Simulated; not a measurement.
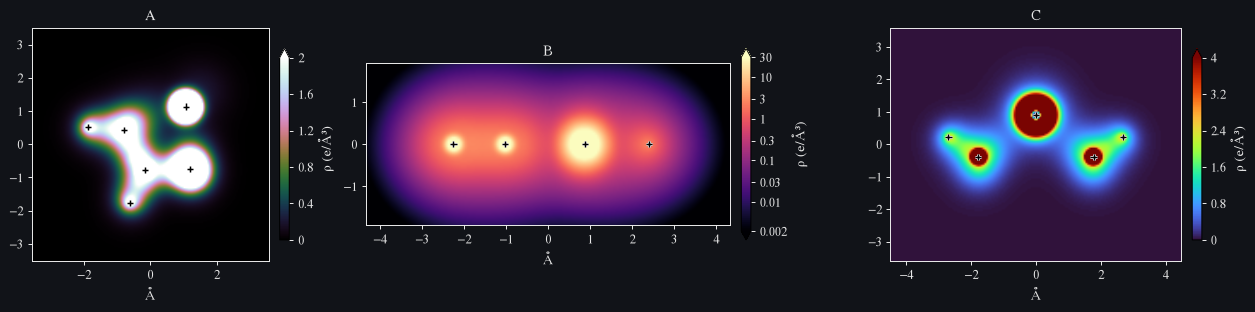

The electron density of 3 systems, each on a plane through atoms (crosses mark nuclei in the plane).

The calculation used an electronic-structure code, isolated molecule in a Gaussian basis; Kohn-Sham density functional theory, functional PBE0.

System 1: C2H4AlO (charge −1), the plane of atoms C2, Al3 and O4. Geometry: PBE0-D3(BJ)/def2-SVPD.

```xyz
8

C    -0.5209   -0.1239    0.4147
C    -0.6509   -1.3568   -0.1391
Al    0.3219   -0.5224   -1.6486
O     0.1192    0.8084   -0.3205
H    -1.1554   -2.1707    0.3871
H    -0.8801    0.2147    1.4080
H    -0.4451   -0.1503   -3.0408
H     1.8848   -0.8874   -1.9466
```

System 2: C2H7Sn (SMILES [CH3][SnH][CH3]) (doublet), the plane of atoms C1, Sn3 and C2. Geometry: PBE-D3(BJ)/def2-SVP; core potentials replace the inner electrons of Sn.

```xyz
10

C     0.4859   -0.7410    2.7780
C    -1.1237   -1.4398   -0.3155
Sn    0.6800   -0.5765    0.5955
H     1.4099   -0.3885    3.2736
H     0.3175   -1.8078    3.0302
H    -0.3740   -0.1404    3.1302
H     2.0504   -1.5650    0.1055
H    -1.0331   -1.4440   -1.4179
H    -2.0160   -0.8558   -0.0206
H    -1.2292   -2.4821    0.0487
```

System 3: C2HZn (SMILES [C]#[C][ZnH]) (doublet), a plane that holds the molecular axis. Geometry: PBE0-D3(BJ)/pcseg-1.

| atom | x (Å) | y (Å) | z (Å) |
| --- | --- | --- | --- |
| C | 0.0000 | 0.0000 | -2.2505 |
| C | 0.0000 | 0.0000 | -1.0250 |
| Zn | 0.0000 | 0.0000 | 0.8717 |
| H | 0.0000 | 0.0000 | 2.4037 |

Question: Which map belongs to which system?

Answer: Panel A is system 1, C2H4AlO: the plane holds C, Al, O and H. C–O (1.35 Å): ρ at the midpoint is about 2.4 e/Å³, with its minimum of 2.1 e/Å³ about 0.5 Å from C. Panel B is system 3, C2HZn: the plane holds C, Zn and H. C–C (1.23 Å): the density is about 2.6 e/Å³ at the midpoint. Panel C is system 2, C2H7Sn: the plane holds C, Sn and H. C–Sn (2.20 Å): ρ at the midpoint is about 0.65 e/Å³.

Cost: 3 timed runs behind this (inputs of 4 to 10 atoms) took 8.7 to 21 s of wall time each, on 1 to 2 threads of Intel Xeon at 2.5 GHz (Skylake/Cascade Lake). Launch command of the longest: `dft run input.yaml --threads 1 --pin off --max-ram 2610MiB --events-out events.jsonl --progress --plain --runs-dir runs`. The hosts were shared, so the times are rough. The program was a development build.
